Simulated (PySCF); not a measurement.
**Property calculation of CH$_{5}$BN**

- system: CH$_{5}$BN, multiplicity 2, SMILES B[N]C
- method: HF/def2-TZVP, UHF (PySCF 2.14.0)

The geometry comes from this level: PBE0-D4/def2-TZVP.

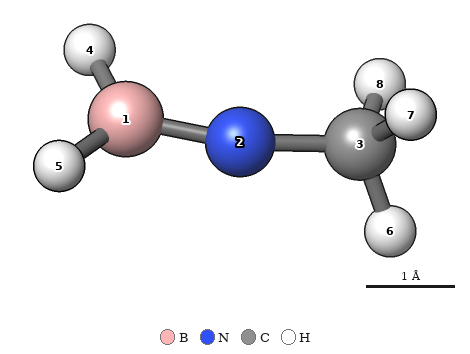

*The structure as given in the input (ball-and-stick view, seen at a tilt; atoms are numbered from 1 in the order of the input).*

**The input (input.py)**
```python
from pyscf import gto

system = gto.Mole()
system.atom = [
    ('B', (-0.373900, 1.096100, -0.965000)),
    ('N', (0.058500, 0.275600, -0.008700)),
    ('C', (0.339600, -0.835900, 0.776800)),
    ('H', (-1.007800, 0.632300, -1.885400)),
    ('H', (-0.143000, 2.276400, -0.921600)),
    ('H', (-0.096400, -0.755000, 1.778600)),
    ('H', (1.416200, -1.018200, 0.865300)),
    ('H', (-0.101000, -1.728600, 0.304400)),
]
system.max_memory = 1860
system.spin = 1
system.basis = 'def2-tzvp'
system.verbose = 3
system.build()

myscf = system.UHF()
myscf.conv_tol = 0.001
myscf.kernel()

e_tot = myscf.e_tot
print('E(%s) = %.9f' % ('HF', e_tot))
dip = myscf.dip_moment()
pop, q = myscf.mulliken_pop()
quad = myscf.quad_moment()
```

Machine: 1 thread of Intel Xeon (Granite Rapids), 16 GiB of memory available, shared host.

Command:
```bash
OMP_NUM_THREADS=1 python input.py
```

**The program's output**
```
WARN: HOMO -0.182848742202259 >= LUMO -0.182848742202259

converged SCF energy = -119.923224532151  <S^2> = 0.77066954  2S+1 = 2.0205638
E(HF) = -119.923224532
Dipole moment(X, Y, Z, Debye):  0.47541, -1.56282,  1.23744
 ** Mulliken pop       alpha | beta **
pop of  0 B 1s        0.45681 | 0.45742
pop of  0 B 2s        0.53342 | 0.53228
pop of  0 B 3s        0.22660 | 0.24232
pop of  0 B 4s        0.20895 | 0.25695
pop of  0 B 5s        0.01602 | 0.02525
pop of  0 B 2px       0.09502 | 0.11559
pop of  0 B 2py       0.19741 | 0.22045
pop of  0 B 2pz       0.15835 | 0.18028
pop of  0 B 3px       0.08570 | 0.12119
pop of  0 B 3py       0.16371 | 0.20483
pop of  0 B 3pz       0.11770 | 0.16461
pop of  0 B 4px       0.01455 | 0.02693
pop of  0 B 4py       0.01263 | 0.02793
pop of  0 B 4pz       0.01027 | 0.02081
pop of  0 B 3dxy      0.00499 | 0.00509
pop of  0 B 3dyz      0.01021 | 0.00854
pop of  0 B 3dz^2     0.00913 | 0.00504
pop of  0 B 3dxz      0.00680 | 0.00420
pop of  0 B 3dx2-y2    0.00790 | 0.00238
pop of  0 B 4dxy      0.00654 | 0.00899
pop of  0 B 4dyz      0.00856 | 0.00922
pop of  0 B 4dz^2     0.01418 | 0.00850
pop of  0 B 4dxz      0.00905 | 0.00518
pop of  0 B 4dx2-y2    0.01098 | 0.00331
pop of  0 B 4f-3      0.00098 | 0.00062
pop of  0 B 4f-2      0.00187 | 0.00166
pop of  0 B 4f-1      0.00205 | 0.00192
pop of  0 B 4f+0      0.00154 | 0.00085
pop of  0 B 4f+1      0.00088 | 0.00057
pop of  0 B 4f+2      0.00190 | 0.00066
pop of  0 B 4f+3      0.00090 | 0.00052
pop of  1 N 1s        0.40940 | 0.40881
pop of  1 N 2s        0.57793 | 0.57983
pop of  1 N 3s        0.28458 | 0.25526
pop of  1 N 4s        0.42469 | 0.36279
pop of  1 N 5s        0.06017 | 0.04436
pop of  1 N 2px       0.31424 | 0.21016
pop of  1 N 2py       0.31106 | 0.14514
pop of  1 N 2pz       0.31609 | 0.17942
pop of  1 N 3px       0.36146 | 0.25427
pop of  1 N 3py       0.34224 | 0.15971
pop of  1 N 3pz       0.34278 | 0.20067
pop of  1 N 4px       0.14745 | 0.13168
pop of  1 N 4py       0.07183 | 0.00985
pop of  1 N 4pz       0.09231 | 0.06041
pop of  1 N 3dxy      0.00019 | 0.00047
pop of  1 N 3dyz      0.00027 | 0.00115
pop of  1 N 3dz^2     0.00036 | 0.00045
pop of  1 N 3dxz      0.00033 | 0.00019
pop of  1 N 3dx2-y2    0.00044 | 0.00042
pop of  1 N 4dxy      0.00267 | 0.00335
pop of  1 N 4dyz      0.00315 | 0.00536
pop of  1 N 4dz^2     0.00479 | 0.00505
pop of  1 N 4dxz      0.00268 | 0.00229
pop of  1 N 4dx2-y2    0.00455 | 0.00416
pop of  1 N 4f-3      0.00021 | 0.00024
pop of  1 N 4f-2      0.00029 | 0.00046
pop of  1 N 4f-1      0.00029 | 0.00062
pop of  1 N 4f+0      0.00021 | 0.00028
pop of  1 N 4f+1      0.00017 | 0.00007
pop of  1 N 4f+2      0.00041 | 0.00054
pop of  1 N 4f+3      0.00016 | 0.00024
pop of  2 C 1s        0.42676 | 0.42702
pop of  2 C 2s        0.56259 | 0.56213
pop of  2 C 3s        0.23600 | 0.24203
pop of  2 C 4s        0.31336 | 0.33125
pop of  2 C 5s        0.06169 | 0.06510
pop of  2 C 2px       0.21521 | 0.22170
pop of  2 C 2py       0.18537 | 0.20106
pop of  2 C 2pz       0.20359 | 0.21543
pop of  2 C 3px       0.23633 | 0.24873
pop of  2 C 3py       0.17464 | 0.20375
pop of  2 C 3pz       0.21175 | 0.23056
pop of  2 C 4px       0.05955 | 0.06479
pop of  2 C 4py       0.03025 | 0.03837
pop of  2 C 4pz       0.04879 | 0.05631
pop of  2 C 3dxy      0.00250 | 0.00176
pop of  2 C 3dyz      0.00398 | 0.00347
pop of  2 C 3dz^2     0.00366 | 0.00248
pop of  2 C 3dxz      0.00193 | 0.00177
pop of  2 C 3dx2-y2    0.00421 | 0.00285
pop of  2 C 4dxy      0.00994 | 0.00805
pop of  2 C 4dyz      0.00607 | 0.00553
pop of  2 C 4dz^2     0.01388 | 0.00830
pop of  2 C 4dxz      0.00548 | 0.00531
pop of  2 C 4dx2-y2    0.01101 | 0.00396
pop of  2 C 4f-3      0.00041 | 0.00021
pop of  2 C 4f-2      0.00075 | 0.00039
pop of  2 C 4f-1      0.00095 | 0.00040
pop of  2 C 4f+0      0.00046 | 0.00036
pop of  2 C 4f+1      0.00050 | 0.00030
pop of  2 C 4f+2      0.00074 | 0.00068
pop of  2 C 4f+3      0.00077 | 0.00069
pop of  3 H 1s        0.13791 | 0.11384
pop of  3 H 2s        0.29441 | 0.23269
pop of  3 H 3s        0.13332 | 0.09428
pop of  3 H 2px       0.00122 | 0.00152
pop of  3 H 2py       0.00123 | 0.00114
pop of  3 H 2pz       0.00226 | 0.00291
pop of  4 H 1s        0.13596 | 0.11728
pop of  4 H 2s        0.28755 | 0.24087
pop of  4 H 3s        0.12391 | 0.09688
pop of  4 H 2px       0.00050 | 0.00063
pop of  4 H 2py       0.00373 | 0.00423
pop of  4 H 2pz       0.00050 | 0.00066
pop of  5 H 1s        0.13602 | 0.13105
pop of  5 H 2s        0.25116 | 0.24043
pop of  5 H 3s        0.04929 | 0.04701
pop of  5 H 2px       0.00262 | 0.00263
pop of  5 H 2py       0.00136 | 0.00159
pop of  5 H 2pz       0.00652 | 0.00662
pop of  6 H 1s        0.13601 | 0.13108
pop of  6 H 2s        0.25113 | 0.24049
pop of  6 H 3s        0.04929 | 0.04702
pop of  6 H 2px       0.00725 | 0.00737
pop of  6 H 2py       0.00162 | 0.00181
pop of  6 H 2pz       0.00163 | 0.00167
pop of  7 H 1s        0.14189 | 0.11972
pop of  7 H 2s        0.26662 | 0.21594
pop of  7 H 3s        0.05849 | 0.04116
pop of  7 H 2px       0.00269 | 0.00254
pop of  7 H 2py       0.00511 | 0.00606
pop of  7 H 2pz       0.00269 | 0.00234
In total            12.00000 | 11.00000
 ** Mulliken atomic charges   ( Nelec_alpha | Nelec_beta ) **
charge of  0B =     -0.05970  (     2.39560      2.66411 )
charge of  1N =     -0.10507  (     4.07739      3.02769 )
charge of  2C =     -0.18787  (     3.03312      3.15474 )
charge of  3H =     -0.01672  (     0.57035      0.44637 )
charge of  4H =     -0.01271  (     0.55215      0.46056 )
charge of  5H =      0.12368  (     0.44698      0.42934 )
charge of  6H =      0.12363  (     0.44693      0.42944 )
charge of  7H =      0.13476  (     0.47749      0.38775 )
Traceless quadrupole moment (Debye*A):
```

**Results in brief**

- outcome: converged
- total energy: −119.923225 hartree
- basis functions: 123
- ⟨S²⟩: 0.771
- dipole moment: 2.05 D
- wall time: 2.6 s
- peak memory: 0.34 GiB
